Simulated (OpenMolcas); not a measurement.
# ACPF/Ahlrichs_VDZ run of CH5Ga (GaH2Me)

What is the energy difference between two shapes of CH5Ga (GaH2Me) at ACPF/Ahlrichs_VDZ? 

The results are computed with OpenMolcas 26.06.

9 further runs of the same task are left out: 1 that didn't finish, 8 set aside as unsound or not needed.

**1. The system as given**

CH5Ga has 7 atoms, charge 0, and is taken as a singlet. As SMILES, `[H][Ga]([H])[CH3]`. Geometry: a GFN2-xTB relaxation, a rough one for these elements and not checked as a minimum.

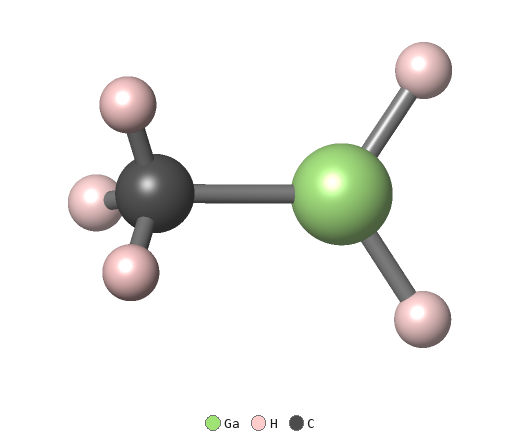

The structure, seen from a chosen angle (gallium green, hydrogen pink, carbon dark grey).

**2. A single-point energy at ACPF/Ahlrichs_VDZ**

job.input reads:

```
* CH5Ga ACPF

&GATEWAY
 BasisSet
 Ga.Ahlrichs_VDZ....
 Ga1 0.530950 0.929410 0.001880 angstrom
 End of Basis
 BasisSet
 H.Ahlrichs_VDZ....
 H2 2.107200 1.037040 0.032620 angstrom
 H3 -0.161530 2.348530 -0.037430 angstrom
 H5 -0.574060 -1.221230 -1.011230 angstrom
 H6 -1.480470 -0.696670 0.410990 angstrom
 H7 0.050570 -1.574990 0.600500 angstrom
 End of Basis
 BasisSet
 C.Ahlrichs_VDZ....
 C4 -0.472660 -0.822080 0.002660 angstrom
 End of Basis

&SEWARD

&SCF
 PrOrbitals=1 1

&MOTRA
 Frozen=10

&GUGA
 Electrons=22
 Spin=1
 Inactive=11
 Active=0
 CIAll=1

&CPF
 ACPF
```

On the command line:

```
$ export MOLCAS_MEM=1860
$ pymolcas job.input > job.log
```

What it wrote, shortened:

```text
--- Start Module: gateway ---
[...]
--- Stop Module: gateway /rc=_RC_ALL_IS_WELL_ ---
[...]
      Basis functions           46
[...]
       Convergence after  10 Iterations
[...]
::    Total SCF energy                              -1963.6954405326
[...]
      Total spin, S                                     0.0000000000
[...]
      *** WARNING: Default frozen orbitals is overwritten by user input.
      *** Default values:  15
[...]
--- Start Module: guga ---
[...]
--- Stop Module: guga /rc=_RC_ALL_IS_WELL_ ---
--- Start Module: cpf ---
[...]
      Active orbitals                            0       0
[...]
      Spin quantum number                      0.0
[...]
     FINAL ACPF ENERGY       -1963.98604151
     FINAL CORRELATION ENERGY   -0.29060097  REFERENCE ENERGY   -1963.69544053
[...]
      Title:  ACPF natural orbitals
[...]
      Total electronic charge=   42.000000
      Total            charge=    0.000000
[...]
      Dipole Moment (debye):
      Origin of the operator (angstrom)=    0.3590    0.6292    0.0018
                   X= -4.2552E-01               Y= -7.2793E-01               Z= -1.0346E-02           Total=  8.4324E-01
      Quadrupole Moment (debye*angstrom):
[...]
--- Stop Module: cpf /rc=_RC_ALL_IS_WELL_ ---
[...]
```

It took 2.5 s on 1 thread of Arm Neoverse V2, shared host; peak memory 0.38 GiB.

**3. The distorted shape at the same level**

job.inp reads:

```
* CH5Ga ACPF
&GATEWAY
BasisSet
Ga.Ahlrichs_VDZ....
Ga1 0.527829 0.926468 0.008395 angstrom
End of Basis
BasisSet
H.Ahlrichs_VDZ....
H2 2.094242 1.017639 0.037756 angstrom
H3 -0.111895 2.374118 -0.053066 angstrom
H5 -0.597354 -1.200078 -1.041336 angstrom
H6 -1.475181 -0.683115 0.379508 angstrom
H7 0.049977 -1.577873 0.600821 angstrom
End of Basis
BasisSet
C.Ahlrichs_VDZ....
C4 -0.451708 -0.853568 0.032210 angstrom
End of Basis
&SEWARD
&SCF
PrOrbitals=1 1
&MOTRA
Frozen=10
&GUGA
Electrons=22
Spin=1
Inactive=11
Active=0
CIAll=1
&CPF
ACPF
```

On the command line:

```
$ export MOLCAS_MEM=1860
$ pymolcas job.inp > job.log
```

What it wrote, shortened:

```text
--- Start Module: gateway ---
[...]
--- Stop Module: gateway /rc=_RC_ALL_IS_WELL_ ---
[...]
      Basis functions           46
[...]
       Convergence after  10 Iterations
[...]
::    Total SCF energy                              -1963.6910053210
[...]
      Total spin, S                                     0.0000000000
[...]
      *** WARNING: Default frozen orbitals is overwritten by user input.
      *** Default values:  15
[...]
--- Start Module: guga ---
[...]
--- Stop Module: guga /rc=_RC_ALL_IS_WELL_ ---
--- Start Module: cpf ---
[...]
      Active orbitals                            0       0
[...]
      Spin quantum number                      0.0
[...]
     FINAL ACPF ENERGY       -1963.98178486
     FINAL CORRELATION ENERGY   -0.29077954  REFERENCE ENERGY   -1963.69100532
[...]
      Title:  ACPF natural orbitals
[...]
      Total electronic charge=   42.000000
      Total            charge=    0.000000
[...]
      Dipole Moment (debye):
      Origin of the operator (angstrom)=    0.3597    0.6229    0.0103
                   X= -5.5385E-01               Y= -6.7181E-01               Z= -1.8109E-02           Total=  8.7087E-01
      Quadrupole Moment (debye*angstrom):
[...]
--- Stop Module: cpf /rc=_RC_ALL_IS_WELL_ ---
[...]
```

It took 2.5 s on 1 thread of Arm Neoverse V2, shared host; peak memory 0.38 GiB.

**4. Results**

At ACPF/Ahlrichs_VDZ, 10 core orbitals frozen:

| quantity | value |
| --- | --- |
| first shape: total energy | -1963.98604 Eh |
| first shape: dipole moment (mean-field density) | 0.81 D |
| first shape: HOMO energy (Hartree–Fock orbitals) | -11.05 eV |
| first shape: LUMO energy (Hartree–Fock orbitals) | 1.34 eV |
| first shape: HOMO–LUMO gap (Hartree–Fock orbitals) | 12.39 eV |
| first shape: correlation energy (10 core orbitals frozen) | -290.6 mEh |
| distorted shape: total energy | -1963.98178 Eh |
| distorted shape: dipole moment (mean-field density) | 0.85 D |
| distorted shape: HOMO energy (Hartree–Fock orbitals) | -10.93 eV |
| distorted shape: LUMO energy (Hartree–Fock orbitals) | 1.34 eV |
| distorted shape: HOMO–LUMO gap (Hartree–Fock orbitals) | 12.27 eV |
| distorted shape: correlation energy (10 core orbitals frozen) | -290.8 mEh |
| energy change with the atoms displaced | 0.116 eV |

**Reading.** With the atoms displaced the energy rises by 0.12 eV (11.2 kJ/mol). The first shape isn't relaxed at this level, so the change isn't measured from a minimum. Mulliken charges (first shape) of the mean-field density run from -0.81 on C4 to +0.88 on Ga1; they depend strongly on the basis.
